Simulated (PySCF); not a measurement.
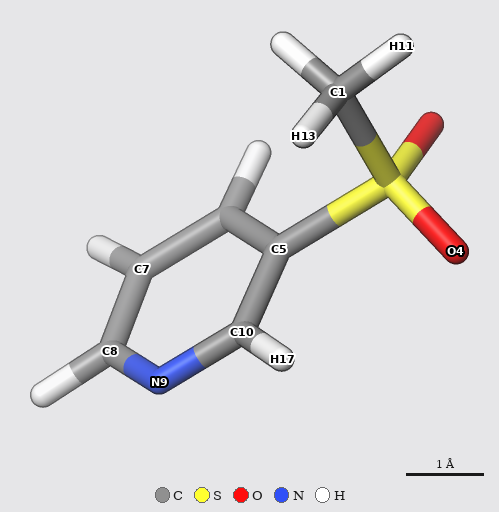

C$_{6}$H$_{7}$NO$_{2}$S, before the relaxation. A stick model, seen from a free direction.

The start comes from GFN2-xTB.

Computed with PySCF 2.14.0, density-fitted response routines, PBE0-D3(BJ)/def2-SVP geometry optimisation, gas phase.

```xyz
17

C    -2.4436   -0.6128   -0.4738
S    -1.6113    0.5385    0.6586
O    -1.9020    1.8821    0.2398
O    -1.9226    0.1573    2.0069
C     0.1256    0.2091    0.3482
C     0.8183    0.9827   -0.5647
C     2.1509    0.6801   -0.7980
C     2.7101   -0.3832   -0.1005
N     2.0443   -1.1163    0.7764
C     0.7759   -0.8242    1.0007
H    -3.5113   -0.4671   -0.3686
H    -2.1269   -0.3819   -1.4824
H    -2.1662   -1.6193   -0.1901
H     0.3123    1.8008   -1.0548
H     2.7402    1.2526   -1.4966
H     3.7454   -0.6625   -0.2441
H     0.2540   -1.4238    1.7331
```

### Where does the relaxation end?

The largest move after the best rigid fit is that of H11, 0.094 Å. By element the largest moves are H 0.094 Å, O 0.081 Å, C 0.034 Å, N 0.033 Å, S 0.032 Å. Near-neighbour distances that change, for instance: C1–S2 1.817 → 1.784 Å, S2–O3 1.437 → 1.460 Å, C10–H17 1.081 → 1.096 Å, C6–H14 1.080 → 1.093 Å. Bond angles that change, for instance: O3–S2–O4 118.6° → 121.4°, S2–C1–H11 107.8° → 105.0°. After 7 geometry steps the energy has fallen by 10.8 kJ/mol. Largest force component: 1.4 eV/Å at the start, 0.012 eV/Å at the end.

The structure at the end:

```xyz
17

C    -2.4565   -0.5982   -0.4669
S    -1.6069    0.5122    0.6416
O    -1.8881    1.8748    0.1982
O    -1.8988    0.0798    2.0040
C     0.1184    0.1883    0.3224
C     0.8164    0.9775   -0.5869
C     2.1600    0.6841   -0.7937
C     2.7268   -0.3742   -0.0801
N     2.0601   -1.1126    0.8046
C     0.7781   -0.8314    1.0100
H    -3.5255   -0.4081   -0.2967
H    -2.1823   -0.3590   -1.5017
H    -2.2035   -1.6338   -0.2081
H     0.3086    1.8011   -1.0948
H     2.7646    1.2665   -1.4918
H     3.7816   -0.6322   -0.2293
H     0.2402   -1.4226    1.7593
```

The end point in the same view:

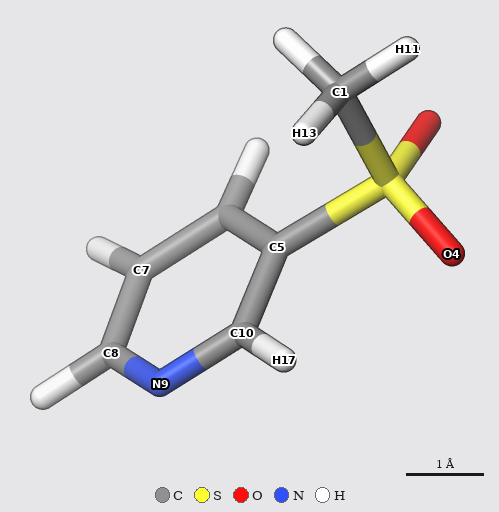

Run time: the PBE0-D3(BJ)/def2-SVP geometry optimisation behind this (17 atoms in its input) needed 3.8 min of wall time on one thread (processor not recorded).
